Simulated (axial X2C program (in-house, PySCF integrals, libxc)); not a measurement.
# AcSi⁺: relativistic diatomic calculation

System: AcSi⁺. The reference is closed-shell AcSi⁺; the roots are vertical excitation energies. The distance is the PBE0 minimum at charge 1.
Method: EOM-EE-CCSD, two-component X2C with atomic mean-field Coulomb and Gaunt terms, Ac dyall-cv3z, Si dyall-av3z (cores contracted) (axial X2C program (in-house, PySCF integrals, libxc)).

The input:
```
{"zs": [89, 14], "q": 1, "bas": ["dyall-cv3z", "dyall-av3z"], "r0": 3.02, "eom": "ee", "thr": -2.0, "nmax": 88}
```

The line is the task of a batch: nuclear charges, charge, bases, a first guess of the distance and further settings. This report covers the levels named above. The log is that of the reference distance 2.899 Å.

Hardware: 1 thread of Arm Neoverse V1, 24 GiB of memory available, shared host.

Launched within a batch (the task file carries these settings):
```bash
python <driver script> task.json out
```

The program's output:
```
two-component X2C + atomic mean field  HF
basis functions 264  fitting functions 1283  grid points 5083
iter        total energy     max residual
   1     -26014.462628671     1.33e+00
   2     -26014.498968449     1.02e-02
   3     -26014.500077926     5.55e-02
   4     -26014.500523812     1.13e-02
   5     -26014.500645719     8.62e-03
   6     -26014.500712677     8.13e-03
   7     -26014.500763655     1.96e-03
   8     -26014.500809389     2.98e-03
   9     -26014.500844238     4.41e-03
  10     -26014.500868107     2.52e-03
  11     -26014.500880528     3.23e-04
  12     -26014.500885241     8.32e-04
  13     -26014.500886583     5.43e-04
  14     -26014.500886989     6.38e-05
  15     -26014.500887166     1.69e-04
  16     -26014.500887250     1.53e-04
  17     -26014.500887277     4.38e-05
  18     -26014.500887285     1.66e-05
  19     -26014.500887287     2.41e-05
  20     -26014.500887288     9.61e-06
  21     -26014.500887288     4.09e-07
converged
one-electron -35775.05000728  Coulomb 10030.50216335  exact exchange -470.25742918  xc functional 0.00000000  nuclear repulsion 227.44215412  atomic mean-field constant -27.13776831
correlated 14  virtual 340  natural virtual 88  E(MP2) -0.303596486  MP2 remainder -0.064882149
iter   CCSD correlation   residual
   1     -0.250330731   2.00e-01
   2     -0.259156826   1.18e-01
   3     -0.265495089   6.89e-02
   4     -0.266010177   3.66e-02
   5     -0.266650702   2.35e-02
   6     -0.267005934   1.46e-02
   7     -0.267013148   7.89e-03
   8     -0.267170704   4.82e-03
   9     -0.267129128   2.99e-03
  10     -0.267166896   1.89e-03
  11     -0.267151458   1.35e-03
  12     -0.267160302   1.02e-03
  13     -0.267165977   7.32e-04
  14     -0.267168471   5.22e-04
  15     -0.267172488   3.31e-04
  16     -0.267172658   2.23e-04
  17     -0.267172879   1.59e-04
  18     -0.267172815   1.09e-04
  19     -0.267171432   7.11e-05
  20     -0.267171385   4.91e-05
  21     -0.267170894   3.10e-05
  22     -0.267170722   2.14e-05
  23     -0.267170692   1.62e-05
  24     -0.267170579   1.26e-05
  25     -0.267170510   9.67e-06
  26     -0.267170393   7.49e-06
  27     -0.267170237   5.28e-06
  28     -0.267170225   3.77e-06
(T) -0.017624060925989844  T1 0.0568  D1 0.1383  max T2 0.156
EOM-EE-CCSD roots
2*Omega      energy/Eh   energy/eV  one-particle weight
    0       0.01333966      0.3630      0.906
    0       0.02354017      0.6406      0.911
    0       0.02469856      0.6721      0.917
    0       0.04317663      1.1749      0.817
    0       0.06397648      1.7409      0.813
    2      -0.00810316     -0.2205      0.938
    2       0.01352803      0.3681      0.904
    2       0.02171398      0.5909      0.908
    2       0.02725084      0.7415      0.905
    4       0.01147314      0.3122      0.929
    4       0.01147314      0.3122      0.920
    4       0.04667073      1.2700      0.879
    6       0.05963017      1.6226      0.879
```

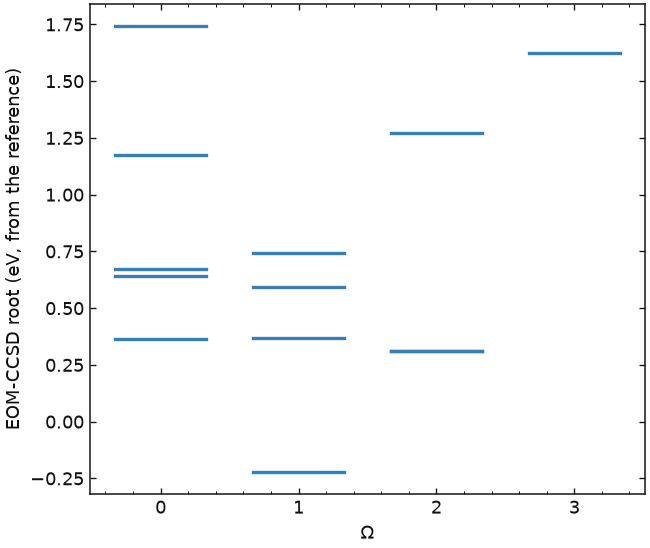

*EOM-CCSD roots by Ω at 2.90 Å.*

The lowest has Ω = 1 and lies at −0.220 eV, with one-particle weight 0.94.

Summary:

```tsv
quantity	value
outcome	converged
HF energy of the reference AcSi⁺	−26014.50089 hartree
MP2 energy of the reference AcSi⁺	−26014.80448 hartree
CCSD energy of the reference AcSi⁺ (with the MP2 share of the virtual spinors left out of the coupled-cluster step)	−26014.83294 hartree
CCSD(T) energy of the reference AcSi⁺	−26014.85056 hartree
T1 diagnostic (spinor form; for a closed shell √2 times the usual value)	0.057
wall time	89 s
peak memory	0.9 GiB
```
